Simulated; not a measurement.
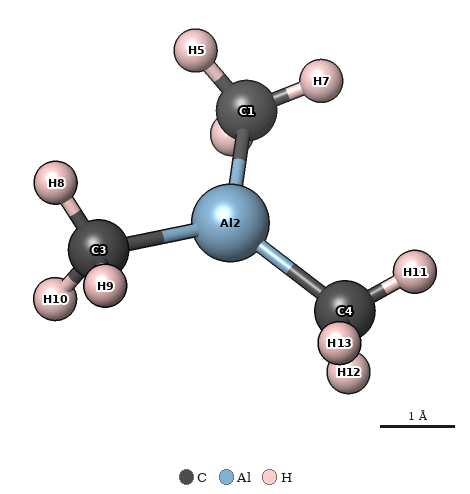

Figure 1. The structure as given in the input (ball-and-stick view, seen at a tilt; atoms are numbered from 1 in the order of the input). Sticks mark near contacts.

# C$_{3}$H$_{9}$Al: frequency calculation

The run: frequency calculation of C$_{3}$H$_{9}$Al. Method and program: HF/3-21G, RHF.

The geometry was optimised with HF/3-21G. Figures and captions count atoms from 1; the log counts them from 0 in places.

### Input
```yaml
crystal:
  periodic: [false, false, false]
  atoms:
    - {symbol: C, position_ang: [-0.510902, 1.739402, -0.839199]}
    - {symbol: Al, position_ang: [0.022823, -0.002049, -0.017573]}
    - {symbol: C, position_ang: [1.239543, -0.027225, 1.567181]}
    - {symbol: C, position_ang: [-0.706592, -1.714198, -0.744907]}
    - {symbol: H, position_ang: [0.257925, 2.499028, -0.716457]}
    - {symbol: H, position_ang: [-1.417394, 2.126275, -0.371244]}
    - {symbol: H, position_ang: [-0.721346, 1.639283, -1.901741]}
    - {symbol: H, position_ang: [1.934510, 0.809596, 1.558479]}
    - {symbol: H, position_ang: [1.817762, -0.946962, 1.620949]}
    - {symbol: H, position_ang: [0.668761, 0.044075, 2.494274]}
    - {symbol: H, position_ang: [-0.911404, -1.647690, -1.811160]}
    - {symbol: H, position_ang: [-1.647411, -1.972347, -0.256444]}
    - {symbol: H, position_ang: [-0.026264, -2.547188, -0.582150]}
basis:
  gaussian:
    orbitals: 3-21G.json
hamiltonian:
  xc: hf
phonons:
  temperatures: {t_min: 298.15, t_max: 298.15, t_step: 1}
```

Machine: 1 thread of Arm Neoverse V2, 24 GiB of memory available, shared host.

Command:
```bash
dft run input.yaml --threads 1 --pin off --max-ram 3480MiB --events-out events.jsonl --progress --plain --runs-dir runs
```

### What the program printed
```
Functional definition: HF
  name "HF"
  exchange = exact_x
  correlation = 0
765 factors; integrals over basis functions are off by at most 5.4e-4 eV
mean field evaluation 1: about -9761.4792 eV, gradient 3.0e1 eV
mean field evaluation 2: about -9761.4713 eV, gradient 3.0e1 eV
mean field evaluation 4: about -9763.7072 eV, gradient 1.9e0 eV
mean field evaluation 8: about -9763.7212 eV, gradient 2.0e-5 eV
mean field -9763.72122016 eV, -358.8101367530 hartree, gradient 2.0e-5 eV, S^2 0.000000; 0 other end points of the search recorded, 0 dependent functions left out
the calculation of the forces begins
reference -9763.72122016 eV, -358.8101367530 hartree; 20, 20 occupied and 38, 38 virtual orbitals, 765 factors
these checks for a lower state are left out or cut short: stability, starts, cluster_reference, orbital_swaps, neighbouring_geometries, increment
765 factors; integrals over basis functions are off by at most 5.4e-4 eV
mean field evaluation 16: about -9763.7211 eV, gradient 1.4e-6 eV
mean field -9763.72106444 eV, -358.8101310302 hartree, gradient 1.4e-6 eV, S^2 0.000000; 0 other end points of the search recorded, 0 dependent functions left out
[... from here on the field's lines of each further geometry are left out, up to the last ...]
the calculation of the forces begins
reference -9763.72120184 eV, -358.8101360798 hartree; 20, 20 occupied and 38, 38 virtual orbitals, 765 factors
these checks for a lower state are left out or cut short: stability, starts, cluster_reference, orbital_swaps, neighbouring_geometries, increment
765 factors; integrals over basis functions are off by at most 5.4e-4 eV
mean field -9763.72120196 eV, -358.8101360841 hartree, gradient 1.2e-6 eV, S^2 0.000000; 0 other end points of the search recorded, 0 dependent functions left out
the calculation of the forces begins
reference -9763.72120196 eV, -358.8101360841 hartree; 20, 20 occupied and 38, 38 virtual orbitals, 765 factors
WARN: phonons: modes at or below zero, which the zero-point energy, F, S and C_V leave out: 3, the lowest at -53.81 cm⁻¹. A minimum has none, and a first-order saddle one
Total energy: -9763.72122016 eV, -358.8101367530 hartree
Atom 0 at    -0.510902     1.739402    -0.839199 Å, force    -0.000663     0.000256     0.000328 eV/Å
Atom 1 at     0.022823    -0.002049    -0.017573 Å, force     0.000299    -0.000216    -0.000036 eV/Å
Atom 2 at     1.239543    -0.027225     1.567181 Å, force    -0.000462     0.000175     0.000512 eV/Å
Atom 3 at    -0.706592    -1.714198    -0.744907 Å, force    -0.000691     0.000054     0.000201 eV/Å
Atom 4 at     0.257925     2.499028    -0.716457 Å, force     0.000269     0.000191     0.000021 eV/Å
Atom 5 at    -1.417394     2.126275    -0.371244 Å, force     0.000094    -0.000212    -0.000012 eV/Å
Atom 6 at    -0.721346     1.639283    -1.901741 Å, force     0.000089     0.000007    -0.000440 eV/Å
Atom 7 at     1.934510     0.809596     1.558479 Å, force     0.000581     0.000358     0.000026 eV/Å
Atom 8 at     1.817762    -0.946962     1.620949 Å, force     0.000213    -0.000365    -0.000012 eV/Å
Atom 9 at     0.668761     0.044075     2.494274 Å, force    -0.000017     0.000071    -0.000034 eV/Å
Atom 10 at    -0.911404    -1.647690    -1.811160 Å, force    -0.000114    -0.000135    -0.000571 eV/Å
Atom 11 at    -1.647411    -1.972347    -0.256444 Å, force     0.000034     0.000049     0.000034 eV/Å
Atom 12 at    -0.026264    -2.547188    -0.582150 Å, force     0.000368    -0.000232    -0.000015 eV/Å
Dipole moment:    -0.005589     0.000563     0.004231 e Å
Vibrations: -53.81 -30.09 -29.69 181.10 181.24 202.58 540.28 680.38 680.39 702.30 703.10 703.21 856.31 872.01 872.05 1425.73 1425.75 1432.33 1622.61 1627.19 1627.20 1631.97 1632.04 1638.37 3147.92 3147.94 3150.30 3204.95 3204.99 3206.70 3228.51 3230.40 3230.46 cm⁻¹, zero-point energy 3.099004 eV
```

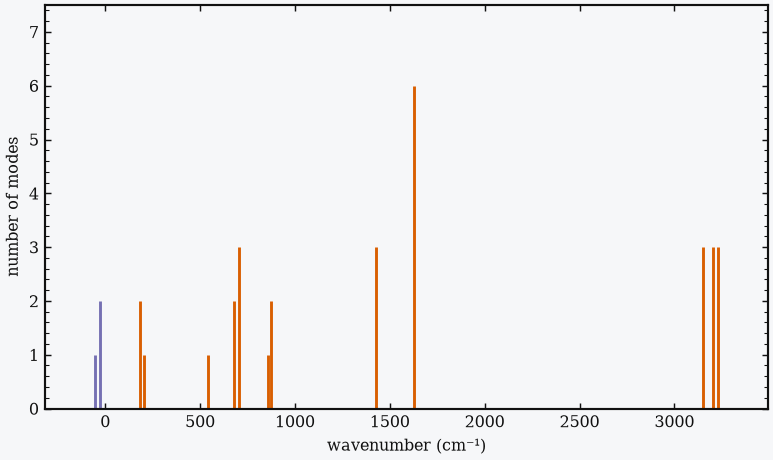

Figure 2. Harmonic vibrational wavenumbers from the force constants; neighbouring modes closer than 15 cm⁻¹ are counted in one stick, and imaginary ones are drawn at negative wavenumbers. 33 modes from 54i to 3230 cm⁻¹, 3 imaginary beyond 8i (54i, 30i, 30i cm⁻¹): not a minimum.

### Key numbers

```json
{"quantity": "outcome", "value": "converged"}
{"quantity": "total energy", "value": "−358.810137 hartree"}
{"quantity": "basis functions", "value": "58"}
{"quantity": "largest force", "value": "0.001 eV/Å"}
{"quantity": "zero-point energy", "value": "0.113886 hartree"}
{"quantity": "dipole moment", "value": "0.03 D"}
{"quantity": "wavenumbers, lowest and highest", "value": "54i and 3230 cm⁻¹"}
{"quantity": "wall time", "value": "38 s"}
{"quantity": "peak memory", "value": "0.11 GiB"}
```
